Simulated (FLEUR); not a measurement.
# Anisotropy of 1 ML Fe on Cu(001), 3 substrate layers with FLEUR

Wanted: anisotropy for 1 ML Fe on Cu(001), 3 substrate layers, with the cost of each step.

Main program and level: FLEUR MaX-R8.1; PBE; all-electron FLAPW film, Dirac cores, scalar-relativistic bands.

## (1) Set-up

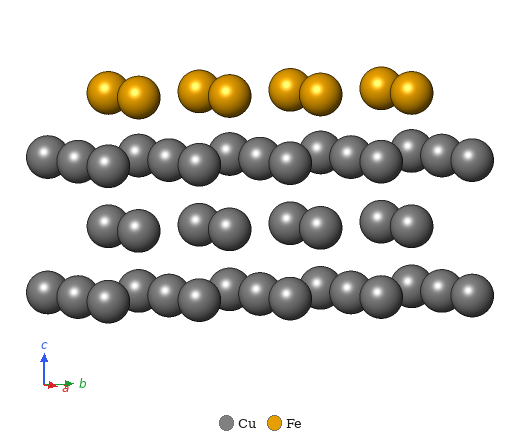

The cell as given, from the side, with the c axis up (copper grey, iron orange). 2×4×1 cells are drawn. Some periodic images of atoms are drawn too.

The cell holds 4 atoms: 3 Cu and 1 Fe. Its edges and angles: a = 2.556 Å, b = 2.556 Å, c = 19.368 Å, α = 90.0°, β = 90.0°, γ = 90.0°. Pseudomorphic film, hard-sphere layer spacings, unrelaxed. Vacuum lies along c.

Structure file:

```xyz
4
Lattice="2.5562 0.0000 0.0000 0.0000 2.5562 0.0000 0.0000 0.0000 19.3682" Properties=species:S:1:pos:R:3
Cu    0.0000    0.0000    7.0000
Cu    1.2781    1.2781    8.8075
Cu    0.0000    0.0000   10.6150
Fe    1.2781    1.2781   12.3682
```

## (2) The magnetic state

The force theorems are single passes in this state's potential, so it has to be converged first.

No symmetry is used, so that later steps may turn the spins freely; k and −k are joined. FLEUR takes the sheet as a true film: the images along c are dropped, heights are typed in bohr, and the vacuum on both sides is semi-infinite. inpgen writes inp.xml from crystal.txt; cutoffs, mixing, functional, smearing and local orbitals are then set in the file. The k list scf (kpts.xml, not shown) is a Γ-centred 10×10×1 mesh; where the ranks do not divide the number of points, some are split in two of half the weight.

inp.xml

```
<?xml version="1.0" encoding="UTF-8" standalone="no"?>
<fleurInput fleurInputVersion="0.39">
   <comment>
      FeCu3
   </comment>
   <calculationSetup>
      <cutoffs Kmax="3.63" Gmax="10.9" GmaxXC="10.9" numbands="0"/>
      <scfLoop itmax="150" minDistance="0.00002" maxIterBroyd="15" imix="Anderson" alpha="0.03" precondParam="0.0" spinf="2.0" sdNocoIR="T"/>
      <coreElectrons ctail="F" frcor="F" kcrel="0" coretail_lmax="0"/>
      <xcFunctional name="pbe" relativisticCorrections="F"/>
      <magnetism jspins="2" l_noco="F" l_ss="F">
         <qss>0.0 0.0 0.0</qss>
         <mtNocoParams l_mperp="F" l_mtNocoPot="F" l_relaxSQA="F" mag_mixing_scheme="0" mix_RelaxWeightOffD="1.0" l_constrained="F" mix_constr="1.0"/>
         <sourceFreeMag l_sourceFree="F" l_scaleMag="F" mag_scale="1.0"/>
      </magnetism>
      <soc l_soc="F" theta="0.0" phi="0.0" spav="F"/>
      <expertModes spex="0" secvar="F"/>
      <geometryOptimization l_f="F" forcealpha="1.0" forcemix="BFGS" epsdisp="0.00001" epsforce="0.00001"/>
      <ldaU l_linMix="F" mixParam="0.05" spinf="1.0"/>
   </calculationSetup>
   <cell>
      <bzIntegration valenceElectrons="49.0" mode="hist" fermiSmearingEnergy="0.00183747">
         <kPointListSelection listName="scf"/>
         <xi:include xmlns:xi="http://www.w3.org/2001/XInclude" href="kpts.xml"> </xi:include>
      </bzIntegration>
      <xi:include xmlns:xi="http://www.w3.org/2001/XInclude" href="sym.xml"> </xi:include>
      <filmLattice scale="1.0" dVac="15.46" dTilda="17.96">
         <bravaisMatrixFilm>
            <row-1>    4.8305179197025199     0.0000000000000000</row-1>
            <row-2>    0.0000000000000000     4.8305179197025199</row-2>
         </bravaisMatrixFilm>
         <vacuumEnergyParameters vacuum="1" spinUp="-.25" spinDown="-.25"/>
         <vacuumEnergyParameters vacuum="2" spinUp="-.25" spinDown="-.25"/>
      </filmLattice>
   </cell>
   <atomSpecies>
      <species name="Copper (Cu)" element="Cu" atomicNumber="29">
         <mtSphere radius="2.26" gridPoints="747" logIncrement="0.016"/>
         <atomicCutoffs lmax="8" lnonsphr="6"/>
         <electronConfig flipSpins="F">
            <coreConfig>(1s1/2) (2s1/2) (2p1/2) (2p3/2) (3s1/2) (3p1/2) (3p3/2)</coreConfig>
            <valenceConfig>(4s1/2) (3d3/2) (3d5/2)</valenceConfig>
            <stateOccupation state="(4s1/2)" spinUp="0.500000" spinDown="0.500000"/>
         </electronConfig>
         <energyParameters s="4" p="4" d="3" f="4"/>
      </species>
      <species name="Iron (Fe) 2.801" element="Fe" atomicNumber="26">
         <mtSphere radius="2.26" gridPoints="747" logIncrement="0.016"/>
         <atomicCutoffs lmax="8" lnonsphr="6"/>
         <electronConfig flipSpins="F">
            <coreConfig>(1s1/2) (2s1/2) (2p1/2) (2p3/2)</coreConfig>
            <valenceConfig>(3s1/2) (3p1/2) (3p3/2) (4s1/2) (3d3/2) (3d5/2)</valenceConfig>
            <stateOccupation state="(3d3/2)" spinUp="1.4005" spinDown="0.9995"/>
            <stateOccupation state="(3d5/2)" spinUp="3.0" spinDown="0.6"/>
         </electronConfig>
         <energyParameters s="4" p="4" d="3" f="4"/>
         <lo type="SCLO" l="0" n="3" eDeriv="0"/>
         <lo type="SCLO" l="1" n="3" eDeriv="0"/>
      </species>
   </atomSpecies>
   <atomGroups>
      <atomGroup species="Copper (Cu)">
         <filmPos label="                   1">.0000000000 .0000000000 -5.0722229335</filmPos>
         <force calculate="T" relaxXYZ="TTT"/>
         <nocoParams  alpha="0.0" beta="0.0"/>
      </atomGroup>
      <atomGroup species="Copper (Cu)">
         <filmPos label="                   2">1.000/2.000 1.000/2.000 -1.6565438038</filmPos>
         <force calculate="T" relaxXYZ="TTT"/>
         <nocoParams  alpha="0.0" beta="0.0"/>
      </atomGroup>
      <atomGroup species="Copper (Cu)">
         <filmPos label="                   3">.0000000000 .0000000000 1.7591353258</filmPos>
         <force calculate="T" relaxXYZ="TTT"/>
         <nocoParams  alpha="0.0" beta="0.0"/>
      </atomGroup>
      <atomGroup species="Iron (Fe) 2.801">
         <filmPos label="                   4">1.000/2.000 1.000/2.000 5.0722229335</filmPos>
         <force calculate="T" relaxXYZ="TTT"/>
         <nocoParams  alpha="0.0" beta="0.0"/>
      </atomGroup>
   </atomGroups>
   <output dos="F" band="F" slice="F">
      <bandDOS minEnergy="-.5*Htr" maxEnergy="0.5*Htr" sigma="0.015" storeEVData="T"/>
      <plotting iplot="0" polar="F">
         <plot TwoD="T" vec1="  1.0  0.0  0.0" vec2="  0.0  1.0  0.0" vec3="  0.0  0.0  1.0" zero="  0.0  0.0 -0.5" file="plot"/>
      </plotting>
      <moessbauerParams electricFieldGradient="F" isomerShift="F" coreHyperfine="F" valenceHyperfine="F"/>
   </output>
</fleurInput>
```

crystal.txt

```
FeCu3
&input film=T cartesian=F /
2.55620000000  0.00000000000  0.00000000000
0.00000000000  2.55620000000  0.00000000000
0.00000000000  0.00000000000  1.00000000000
1.8897261246
1.0 1.0 1.0

4
29 0.00000000000  0.00000000000  -5.07222293347
29 0.50000000000  0.50000000000  -1.65654380385
29 0.00000000000  0.00000000000  1.75913532577
26 0.50000000000  0.50000000000  5.07222293347 : 2.801

&kpt div1=10 div2=10 div3=1 gamma=T /
```

Started as:

```console
OMP_NUM_THREADS=1 inpgen -f crystal.txt -nosym -noco > inpgen.log  # inp.xml is then edited as shown
OMP_NUM_THREADS=1 mpirun -n 8 fleur_MPI > fleur.log
```

Output:

```text
Welcome to FLEUR        (www.flapw.de)
      MaX-Release 8.1          (www.max-centre.eu)

 ========== k-point set info ==========
 Selected k-point list: scf
 k-point list type: mesh
 0 x 0 x 0
 Number of k points: 56

 ------------Calculation Setup---------------------------
 Number of MPI-tasks      :            8
 Number of PE/node        :            8
 Number of OMP-threads    :            1
 k-points in parallel     :            8
 pe's per k-point         :            1
 No of k-point loops      :            7
 Eigenvalue solver        :       lapack
 Number of basis functions:          374
 Approximate size of matrices (H+S) per k-point:         0.004 GB
 --------------------------------------------------------
 Iteration:     1   Distance:     110.65904159 me/bohr^3
 Iteration:     2   Distance:      86.76113575 me/bohr^3
 Iteration:     3   Distance:      46.86036118 me/bohr^3
 Iteration:     4   Distance:      26.74332673 me/bohr^3
 Iteration:     5   Distance:      16.78379365 me/bohr^3
 Iteration:     6   Distance:       8.91503091 me/bohr^3
 Iteration:     7   Distance:       8.49625370 me/bohr^3
 Iteration:     8   Distance:       6.67479109 me/bohr^3
 Iteration:     9   Distance:       5.82158639 me/bohr^3
 Iteration:    10   Distance:       4.10419250 me/bohr^3
[... 28 iterations left out ...]
 Iteration:    39   Distance:       0.00036721 me/bohr^3
 Iteration:    40   Distance:       0.00027097 me/bohr^3
 Iteration:    41   Distance:       0.00009870 me/bohr^3
 Iteration:    42   Distance:       0.00009108 me/bohr^3
 Iteration:    43   Distance:       0.00005318 me/bohr^3
 Iteration:    44   Distance:       0.00002863 me/bohr^3
 Iteration:    45   Distance:       0.00005011 me/bohr^3
 Iteration:    46   Distance:       0.00004499 me/bohr^3
 Iteration:    47   Distance:       0.00002707 me/bohr^3
 Iteration:    48   Distance:       0.00001573 me/bohr^3

 ********************************************************************
 Run finished successfully
 Stop message:
   all done
 ********************************************************************

--- out.xml (last complete iteration) ---
<iteration numberForCurrentRun="   48" overallNumber="   48">
         [... left out ...]
         <bandgap value="0.0064563890" units="eV"/>
         <sumValenceSingleParticleEnergies value="-30.3588705735" units="Htr"/>
         <FermiEnergy value="-0.1656847607" units="Htr"/>
         <valenceDensity>
            <mtCharges spin="1">
               <mtCharge atomType="1" total="4.9417884" s="0.2142726" p="0.1192120" d="4.6012908" f="0.0053634"/>
               <mtCharge atomType="2" total="4.9836158" s="0.2133884" p="0.1784493" d="4.5810005" f="0.0083362"/>
               <mtCharge atomType="3" total="5.0418933" s="0.2235606" p="0.1859933" d="4.6192855" f="0.0100065"/>
               <mtCharge atomType="4" total="8.7010697" s="1.1819951" p="3.1075479" d="4.4019847" f="0.0073098"/>
            </mtCharges>
            <mtCharges spin="2">
               <mtCharge atomType="1" total="4.9427229" s="0.2132014" p="0.1218398" d="4.6006460" f="0.0053848"/>
               <mtCharge atomType="2" total="5.0014534" s="0.2185409" p="0.1818938" d="4.5900658" f="0.0085105"/>
               <mtCharge atomType="3" total="5.0009789" s="0.2414060" p="0.2206906" d="4.5273706" f="0.0090965"/>
               <mtCharge atomType="4" total="5.9071589" s="1.1633858" p="3.1138496" d="1.6217525" f="0.0063221"/>
            </mtCharges>
            <spinDependentCharge spin="1" total="25.8950331" interstitial="2.1191614" mtSpheres="23.6683673" vacuum1="0.0631034" vacuum2="0.0444010"/>
            <spinDependentCharge spin="2" total="23.1049671" interstitial="2.1522356" mtSpheres="20.8523139" vacuum1="0.0535255" vacuum2="0.0468920"/>
            <totalCharge value="49.0000002198"/>
         </valenceDensity>
         [... left out ...]
         <allElectronCharges>
            <spinDependentCharge spin="1" total="57.8950331" interstitial="2.1273746" mtSpheres="55.6601541" vacuum1="0.0631034" vacuum2="0.0444010"/>
            <spinDependentCharge spin="2" total="55.1049671" interstitial="2.1604950" mtSpheres="52.8440546" vacuum1="0.0535255" vacuum2="0.0468920"/>
            <totalCharge value="113.0000002500"/>
         </allElectronCharges>
         <magneticMomentsInMTSpheres units="muBohr">
            <globalMagMoment atomType="1" vec="0.00000   0.00000  -0.00093"/>
            <localMagMoment atomType="1" vec="0.00000   0.00000  -0.00093"/>
            <globalMagMoment atomType="2" vec="0.00000   0.00000  -0.01784"/>
            <localMagMoment atomType="2" vec="0.00000   0.00000  -0.01784"/>
            <globalMagMoment atomType="3" vec="0.00000   0.00000   0.04096"/>
            <localMagMoment atomType="3" vec="0.00000   0.00000   0.04096"/>
            <globalMagMoment atomType="4" vec="0.00000   0.00000   2.79391"/>
            <localMagMoment atomType="4" vec="0.00000   0.00000   2.79391"/>
         </magneticMomentsInMTSpheres>
         <moessbauerParams unitsHFF="kG" unitsIS="e/bohr^3" unitsEFG="Htr/bohr^2">
         </moessbauerParams>
         <totalEnergy value="    -6237.8409475904" units="Htr">
            <sumOfEigenvalues value="    -3627.6402333899">
               <coreElectrons value="-3597.2813628164"/>
               <valenceElectrons value="-30.3588705735"/>
            </sumOfEigenvalues>
            <densityCoulombPotentialIntegral value="-9632.4153726972"/>
            <densityEffectivePotentialIntegral value="-9968.6470649591"/>
            <chargeDenXCDenIntegral value="-258.7961535396"/>
            <FockExchangeEnergyValence value="0.0000000000"/>
            <FockExchangeEnergyCore value="0.0000000000"/>
            <atomTypeDependentContributions atomType="1">
               <electronNucleiInteractionDifferentMTs value="1988.7355243665"/>
               <MadelungTerm value="-4.8069673504"/>
            </atomTypeDependentContributions>
            <atomTypeDependentContributions atomType="2">
               <electronNucleiInteractionDifferentMTs value="1989.3177216657"/>
               <MadelungTerm value="-4.0000680744"/>
            </atomTypeDependentContributions>
            <atomTypeDependentContributions atomType="3">
               <electronNucleiInteractionDifferentMTs value="1989.6798649896"/>
               <MadelungTerm value="-3.5506044926"/>
            </atomTypeDependentContributions>
            <atomTypeDependentContributions atomType="4">
               <electronNucleiInteractionDifferentMTs value="1518.4157928963"/>
               <MadelungTerm value="-5.3373954358"/>
            </atomTypeDependentContributions>
            <tkbTimesEntropy value="0.0009526255"/>
            <freeEnergy value="-6237.8419002159"/>
            <extrapolationTo0K value="-6237.8414239031"/>
         </totalEnergy>
         <densityConvergence units="me/bohr^3">
            <chargeDensity spin="1" distance="0.0000037057"/>
            <chargeDensity spin="2" distance="0.0000152094"/>
            <overallChargeDensity distance="0.0000157259"/>
            <spinDensity distance="0.0000155824"/>
         </densityConvergence>
      </iteration>
```

It took 2.1 min on 8 MPI ranks of Arm Neoverse V1, shared host; peak memory 1.4 GiB.

Spin moment in the muffin-tin sphere by atom:

| atom | spin moment in the muffin-tin sphere (μB) |
| --- | --- |
| Cu1 | 0.00 |
| Cu2 | -0.02 |
| Cu3 | 0.04 |
| Fe4 | 2.79 |

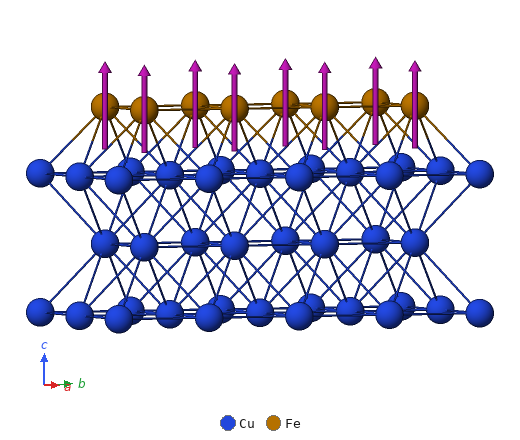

Spin moment in the muffin-tin sphere as arrows, the longest 2.79 μB. Up and down stand for the sign. Arrows give size and sign along the axis of quantisation, drawn up and down the page. 2×4×1 cells are drawn. Some periodic images of atoms are drawn too.

Read from the output:

```
free energy                                                       : -169740.3253 eV
program's band gap on this mesh (in a metal only a level spacing) : 0.006456 eV
magnetization                                                     : 2.790 μB
final state                                                       : ferromagnetic
```

After 48 cycles the largest moment stands at 2.79 μB.

## (3) Anisotropy by the force theorem, rung 1

Anisotropy is a small difference, so it is taken from sums over occupied states at a frozen potential, where most errors cancel.

One pass with spin–orbit coupling for each direction, from the saved density. The k list mae (kpts.xml, not shown) is a Γ-centred 16×16×1 mesh.

Changes to inp.xml since step 2:

```diff
@@ -6,4 +6,4 @@
    <calculationSetup>
-      <cutoffs Kmax="3.63" Gmax="10.9" GmaxXC="10.9" numbands="0"/>
-      <scfLoop itmax="150" minDistance="0.00002" maxIterBroyd="15" imix="Anderson" alpha="0.03" precondParam="0.0" spinf="2.0" sdNocoIR="T"/>
+      <cutoffs Kmax="3.63" Gmax="10.9" GmaxXC="10.9" numbands="113"/>
+      <scfLoop itmax="1" minDistance="0.00002" maxIterBroyd="15" imix="Anderson" alpha="0.03" precondParam="0.0" spinf="2.0" sdNocoIR="T"/>
       <coreElectrons ctail="F" frcor="F" kcrel="0" coretail_lmax="0"/>
@@ -15,3 +15,3 @@
       </magnetism>
-      <soc l_soc="F" theta="0.0" phi="0.0" spav="F"/>
+      <soc l_soc="T" theta="0.0" phi="0.0" spav="F"/>
       <expertModes spex="0" secvar="F"/>
@@ -22,3 +22,3 @@
       <bzIntegration valenceElectrons="49.0" mode="hist" fermiSmearingEnergy="0.00183747">
-         <kPointListSelection listName="scf"/>
+         <kPointListSelection listName="mae"/>
          <xi:include xmlns:xi="http://www.w3.org/2001/XInclude" href="kpts.xml"> </xi:include>
@@ -89,2 +89,5 @@
    </output>
+   <forceTheorem>
+      <MAE theta="0.0 1.5707963 1.5707963" phi="0.0 0.0 1.5707963"/>
+   </forceTheorem>
 </fleurInput>
```

Started as:

```console
OMP_NUM_THREADS=1 mpirun -n 8 fleur_MPI -warn_only > fleur.log
```

Output:

```text
[banner, memory and clock lines left out]
Welcome to FLEUR        (www.flapw.de)
      MaX-Release 8.1          (www.max-centre.eu)

 ========== k-point set info ==========
 Selected k-point list: mae
 k-point list type: mesh
 0 x 0 x 0
 Number of k points: 256

 [... set-up left out ...]
 ********************************************************************
 Run finished successfully
 Stop message:
   Forcetheorem MAE
 ********************************************************************

--- out.xml (force theorem) ---
<Forcetheorem_MAE Angles="3" units="Htr">
            <Angle theta="0.0000000" phi="0.0000000" ev-sum="-30.360459478"/>
            <Angle theta="1.5707963" phi="0.0000000" ev-sum="-30.360444279"/>
            <Angle theta="1.5707963" phi="1.5707963" ev-sum="-30.360444279"/>
         </Forcetheorem_MAE>
```

It took 40 s on 8 MPI ranks; peak memory 1.5 GiB.

Anisotropy energies, by row:

| axis | x | y | z | band energy less the first axis' (meV a cell) |
| --- | --- | --- | --- | --- |
| z | 0 | 0 | 1 | 0 |
| x | 1 | 0 | 0 | 0.4136 |
| y | 0 | 1 | 0 | 0.4136 |

Shape anisotropy is not in these numbers.

## (4) Energy against the direction of the moments, rung 2

A second rung shows how far the first can be trusted.

The k list mae (kpts.xml, not shown) is a Γ-centred 25×25×1 mesh.

inp.xml is that of step 3.

Output:

```text
[banner, memory and clock lines left out]
Welcome to FLEUR        (www.flapw.de)
      MaX-Release 8.1          (www.max-centre.eu)

 ========== k-point set info ==========
 Selected k-point list: mae
 k-point list type: mesh
 0 x 0 x 0
 Number of k points: 632

 [... set-up left out ...]
 ********************************************************************
 Run finished successfully
 Stop message:
   Forcetheorem MAE
 ********************************************************************

--- out.xml (force theorem) ---
<Forcetheorem_MAE Angles="3" units="Htr">
            <Angle theta="0.0000000" phi="0.0000000" ev-sum="-30.360649902"/>
            <Angle theta="1.5707963" phi="0.0000000" ev-sum="-30.360638800"/>
            <Angle theta="1.5707963" phi="1.5707963" ev-sum="-30.360638800"/>
         </Forcetheorem_MAE>
```

It took 99 s on 8 MPI ranks; peak memory 2.5 GiB; 13 min of CPU time.

Anisotropy energies, by row:

| axis | x | y | z | band energy less the first axis' (meV a cell) |
| --- | --- | --- | --- | --- |
| z | 0 | 0 | 1 | 0 |
| x | 1 | 0 | 0 | 0.3021 |
| y | 0 | 1 | 0 | 0.3021 |

[end of part 1 of 2]

[Logs and program files are shortened in this print: banners, set-up blocks, solver, clock and traceback lines can be left out without a mark of their own.]

[Logs are printed without paths, hosts, clocks, repeated set-up lines and the standing remarks that a program may print on its own settings, such as how far it seeks lower states.]

[Hosts, paths, dates, database ids (printed as entryN), source tags and the programs' standing remarks are cut or masked in the printed files.]

[Where a cell is said to come from a database of computed structures, the database is the Materials Project.]
